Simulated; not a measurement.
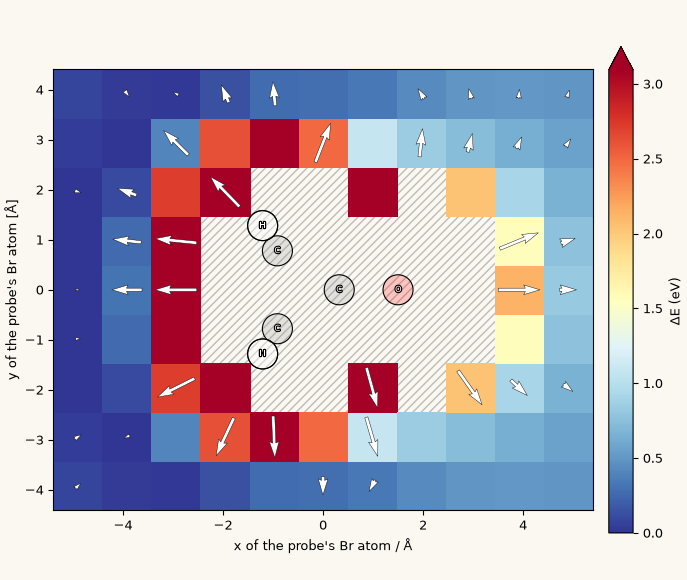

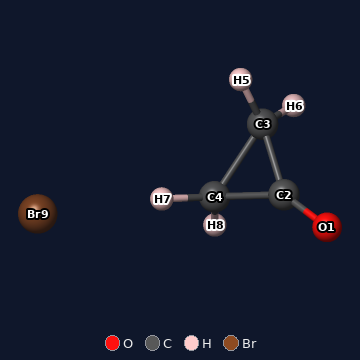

Energy landscape of C₃H₄O (SMILES O=C1CC1) with the probe Br-. 
- The probe is moved over the molecule's main plane.
- The first coordinate is: x of the probe's Br atom; the second: y of the probe's Br atom.
- Nothing is relaxed (molecule and probe rigid).
- Grid: 11 × 9 points; 40 points were computed and 35 follow by symmetry. At 24 points there is no value (left out of the scan, as a rule where atoms come close).
- Energies are in eV, from the lowest grid point.
- Computed with RHF/def2-SVPD.

Drawn: one coloured cell a grid point, arrows along the force (downhill), their lengths compressed, labelled circles for the molecule's atoms, projected on the plane, one colour for all values above the top of the scale, hatched blanks where no value was computed. The second picture is the structure at the lowest point.

### Summarise what can be read from the map.

The lowest grid point is at x of the probe's Br atom = −3.92 Å, y of the probe's Br atom = −2.94 Å [nearest 2 H at 3.31 Å]. The same energy is found at x of the probe's Br atom = −3.92 Å, y of the probe's Br atom = 2.94 Å [nearest 2 H at 3.31 Å]. The highest grid point, x of the probe's Br atom = −1.96 Å, y of the probe's Br atom = −1.96 Å [nearest 2 H at 1.36 Å], lies 19.56 eV above the lowest.

The values on the grid:

```
y of the probe's Br atom ↓, x of the probe's Br atom →  −4.90  −3.92  −2.94  −1.96  −0.98  0.00  0.98  1.96  2.94  3.92  4.90
                                                  3.92   0.08   0.03   0.02   0.13   0.27  0.29  0.34  0.43  0.49  0.50  0.49
                                                  2.94   0.04   0.00   0.41   2.62   4.54  2.50  1.08  0.84  0.73  0.63  0.57
                                                  1.96   0.01   0.10   2.71  19.56      –     –  9.19     –  2.03  0.91  0.66
                                                  0.98   0.00   0.26   5.63      –      –     –     –     –     –  1.57  0.77
                                                  0.00   0.00   0.31   6.06      –      –     –     –     –     –  2.13  0.82
                                                 −0.98   0.00   0.26   5.63      –      –     –     –     –     –  1.57  0.77
                                                 −1.96   0.01   0.10   2.71  19.56      –     –  9.19     –  2.03  0.91  0.66
                                                 −2.94   0.04   0.00   0.41   2.62   4.54  2.50  1.08  0.84  0.73  0.63  0.57
                                                 −3.92   0.08   0.03   0.02   0.13   0.27  0.29  0.34  0.43  0.49  0.50  0.49
```

The input of one point:

```yaml
crystal:
  periodic: [false, false, false]
  atoms:
    - { symbol: O, position_ang: [1.499675, 0.0, -2.4e-05] }
    - { symbol: C, position_ang: [0.32416, -3.0e-06, 4.6e-05] }
    - { symbol: C, position_ang: [-0.911915, 0.778789, -1.1e-05] }
    - { symbol: C, position_ang: [-0.91192, -0.778786, -1.1e-05] }
    - { symbol: H, position_ang: [-1.207174, 1.282793, 0.912601] }
    - { symbol: H, position_ang: [-1.20712, 1.282983, -0.912533] }
    - { symbol: H, position_ang: [-1.207242, -1.282834, 0.912555] }
    - { symbol: H, position_ang: [-1.207066, -1.282933, -0.912581] }
    - { symbol: Br, position_ang: [-3.92, -2.94, 0.0] }
total_charge: -1
basis:
  gaussian: { orbitals: def2-SVPD }
hamiltonian:
  xc: hf
output:
  forces: true
```

Each point was launched as `dft run input.yaml --threads 1 --pin off --max-ram 2560MiB --backend cpu --events-out ev --progress --plain --runs-dir out`. The whole map (40 points run) took 5.9 min on 1 thread of Arm Neoverse V1, with other jobs on the host.
